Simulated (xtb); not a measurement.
# Na3H3O3 ((NaOH)3 ring): GFN0-xTB

Aim: the energy change on altering one bond length of Na3H3O3 ((NaOH)3 ring) at GFN0-xTB, from 2 runs. 

The results are computed with xtb 6.7.1.

7 further runs of the same task are left out: 7 set aside as unsound or not needed.

## (1) The system as given

Na3H3O3: 9 atoms, total charge 0, spin state singlet. Geometry: a GFN2-xTB relaxation, a rough one for these elements and not checked as a minimum.

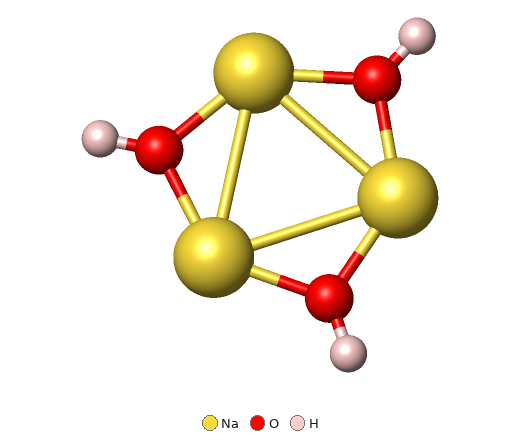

Viewed from a chosen angle; sodium yellow, oxygen red, hydrogen pink.

## (2) Energy and gradient at GFN0-xTB

File struc.xyz:

```xyz
9
(NaOH)3 ring
Na     1.09129000    -1.34933000    -0.47911000
O      1.14877000     0.14331000    -1.79018000
Na    -0.12028000     1.46874000    -1.03065000
O     -1.28784000     1.60162000     0.56869000
Na    -0.96503000    -0.11685000     1.51602000
O      0.13772000    -1.74029000     1.22208000
H      1.66709000     0.20524000    -2.60262000
H     -1.87570000     2.32225000     0.82857000
H      0.20398000    -2.53469000     1.76720000
```

On the command line:

```sh
$ xtb struc.xyz --chrg 0 --gfn 0 --json --grad --parallel 1 > struc.out 2> xtb.err
```

The log of the run:

```text
* xtb version 6.7.1
[...]
          :  # basis functions                  30          :
[...]
          :  # electrons                        24          :
[...]
 Zeroth order Hamiltonian       ...        0 min,  0.000 sec ( 13.697%)
[...]
         ::                     SUMMARY                     ::
         :::::::::::::::::::::::::::::::::::::::::::::::::::::
         :: total energy             -12.856990387111 Eh    ::
         :: gradient norm              0.022104329925 Eh/a0 ::
         :: HOMO-LUMO gap              1.328558316011 eV    ::
         ::.................................................::
         :: H0 energy                -12.337163999667 Eh    ::
         :: repulsion energy           0.060571665871 Eh    ::
         :: electrostat energy        -0.578783770459 Eh    ::
         :: -> Gsolv                   0.000000000000 Eh    ::
         ::    -> Gsasa                0.000000000000 Eh    ::
         ::    -> Gshift               0.000000000000 Eh    ::
         :: dispersion energy         -0.001614282856 Eh    ::
         :: short-range corr.          0.000000000000 Eh    ::
         :: add. restraining           0.000000000000 Eh    ::
         :: total charge              -0.000000000000 e     ::
         :::::::::::::::::::::::::::::::::::::::::::::::::::::
[...]
        12        2.0000           -0.4268982             -11.6165 (HOMO)
        13                         -0.3780745             -10.2879 (LUMO)
[...]
     #   Z          covCN         q      C6AA      α(0)
     1  11 Na       3.246     0.728    92.934    29.708
     2   8 O        2.115    -0.962    35.395     8.053
     3  11 Na       3.245     0.729    92.917    29.705
     4   8 O        2.115    -0.962    35.396     8.053
     5  11 Na       3.244     0.729    92.924    29.706
     6   8 O        2.115    -0.962    35.394     8.053
     7   1 H        0.856     0.234     0.949     1.527
     8   1 H        0.856     0.234     0.949     1.526
     9   1 H        0.856     0.234     0.950     1.527
[...]
     #   Z sym  total        # sym  WBO       # sym  WBO       # sym  WBO
 ---------------------------------------------------------------------------
     1  11 Na   0.453 --     2 O    0.174     6 O    0.174
     2   8 O    1.409 --     7 H    0.973     1 Na   0.174     3 Na   0.174
     3  11 Na   0.453 --     4 O    0.174     2 O    0.174
     4   8 O    1.408 --     8 H    0.973     3 Na   0.174     5 Na   0.174
     5  11 Na   0.453 --     6 O    0.174     4 O    0.174
     6   8 O    1.409 --     9 H    0.973     5 Na   0.174     1 Na   0.174
     7   1 H    0.975 --     2 O    0.973
     8   1 H    0.975 --     4 O    0.973
     9   1 H    0.975 --     6 O    0.973
 ---------------------------------------------------------------------------
[...]
          | TOTAL ENERGY              -12.856990387111 Eh   |
          | GRADIENT NORM               0.022104329925 Eh/α |
          | HOMO-LUMO GAP               1.328558316011 eV   |
           -------------------------------------------------
[...]
```

Standard error:

```text
normal termination of xtb
```

Run time: 0.083 s. Hardware: 1 thread of AMD EPYC, shared host.

## (3) The distorted shape

File geom.xyz:

```xyz
9
(NaOH)3 ring
Na     1.038282    -0.713809    -0.915207
O      1.095762     0.778831    -2.226277
Na    -0.173288     2.104261    -1.466747
O     -1.340848     2.237141     0.132593
Na    -1.018038     0.518671     1.079923
O      0.084712    -1.104769     0.785983
H      1.614082     0.840761    -3.038717
H     -1.928708     2.957771     0.392473
H      0.203980    -2.534690     1.767200
```

On the command line:

```sh
$ xtb geom.xyz --grad --gfn0 --json -c 0 > run.log
```

The log of the run:

```text
* xtb version 6.7.1
[...]
[WARNING] Please study the warnings concerning your input carefully
-1- prog_main_parseArguments: The use of '--gfn0' is discouraged, please use '--gfn 0' next time
########################################################################
[...]
          :  # basis functions                  30          :
[...]
          :  # electrons                        24          :
[...]
 Zeroth order Hamiltonian       ...        0 min,  0.001 sec ( 13.800%)
[...]
         ::                     SUMMARY                     ::
         :::::::::::::::::::::::::::::::::::::::::::::::::::::
         :: total energy             -12.785643673453 Eh    ::
         :: gradient norm              0.087038346116 Eh/a0 ::
         :: HOMO-LUMO gap              0.978302405322 eV    ::
         ::.................................................::
         :: H0 energy                -12.223657745811 Eh    ::
         :: repulsion energy           0.043499032987 Eh    ::
         :: electrostat energy        -0.603741219561 Eh    ::
         :: -> Gsolv                   0.000000000000 Eh    ::
         ::    -> Gsasa                0.000000000000 Eh    ::
         ::    -> Gshift               0.000000000000 Eh    ::
         :: dispersion energy         -0.001743741068 Eh    ::
         :: short-range corr.          0.000000000000 Eh    ::
         :: add. restraining           0.000000000000 Eh    ::
         :: total charge               0.000000000000 e     ::
         :::::::::::::::::::::::::::::::::::::::::::::::::::::
[...]
        12        2.0000           -0.4270425             -11.6204 (HOMO)
        13                         -0.3910906             -10.6421 (LUMO)
[...]
     #   Z          covCN         q      C6AA      α(0)
     1  11 Na       3.219     0.750    92.577    29.651
     2   8 O        2.115    -0.946    34.809     7.986
     3  11 Na       3.245     0.737    92.779    29.683
     4   8 O        2.115    -0.946    34.811     7.986
     5  11 Na       3.219     0.751    92.569    29.650
     6   8 O        1.310    -0.859    32.771     7.705
     7   1 H        0.856     0.245     0.905     1.491
     8   1 H        0.856     0.245     0.905     1.490
     9   1 H        0.000     0.023     6.700     4.733
[...]
     #   Z sym  total        # sym  WBO       # sym  WBO       # sym  WBO
 ---------------------------------------------------------------------------
     1  11 Na   0.495 --     6 O    0.188     2 O    0.176
     2   8 O    1.414 --     7 H    0.973     3 Na   0.183     1 Na   0.176
     3  11 Na   0.426 --     4 O    0.183     2 O    0.183
     4   8 O    1.414 --     8 H    0.973     3 Na   0.183     5 Na   0.176
     5  11 Na   0.494 --     6 O    0.188     4 O    0.176
     6   8 O    1.348 --     9 H    0.926     1 Na   0.188     5 Na   0.188
     7   1 H    0.975 --     2 O    0.973
     8   1 H    0.975 --     4 O    0.973
     9   1 H    0.987 --     6 O    0.926
 ---------------------------------------------------------------------------
[...]
          | TOTAL ENERGY              -12.785643673453 Eh   |
          | GRADIENT NORM               0.087038346116 Eh/α |
          | HOMO-LUMO GAP               0.978302405322 eV   |
           -------------------------------------------------
[...]
```

Standard error:

```text
normal termination of xtb
```

It took 0.075 s on 1 thread of AMD EPYC, shared host.

## (4) Results

At GFN0-xTB:

| quantity | value |
| --- | --- |
| first shape: total energy | -12.85699 Eh |
| first shape: dipole moment | 0.04 D |
| first shape: HOMO energy | -11.62 eV |
| first shape: LUMO energy | -10.29 eV |
| first shape: HOMO–LUMO gap | 1.33 eV |
| first shape: dispersion energy | -4.24 kJ/mol |
| first shape: largest force on an atom | 0.648 eV/Å |
| first shape: mean polarisability (D4 model) | 117.9 bohr³ |
| distorted shape: total energy | -12.78564 Eh |
| distorted shape: dipole moment | 1.99 D |
| distorted shape: HOMO energy | -11.62 eV |
| distorted shape: LUMO energy | -10.64 eV |
| distorted shape: HOMO–LUMO gap | 0.98 eV |
| distorted shape: dispersion energy | -4.58 kJ/mol |
| distorted shape: largest force on an atom | 3.518 eV/Å |
| distorted shape: mean polarisability (D4 model) | 120.4 bohr³ |
| energy change with the O6–H9 bond stretched from 0.966 to 1.738 Å | 1.941 eV |

In words: With the O6–H9 bond stretched from 0.966 to 1.738 Å the energy rises by 1.94 eV (187 kJ/mol). The first shape isn't relaxed at this level, so the change isn't measured from a minimum. The largest force (first shape) is 0.65 eV/Å: the shape isn't a stationary point for this species at this level.
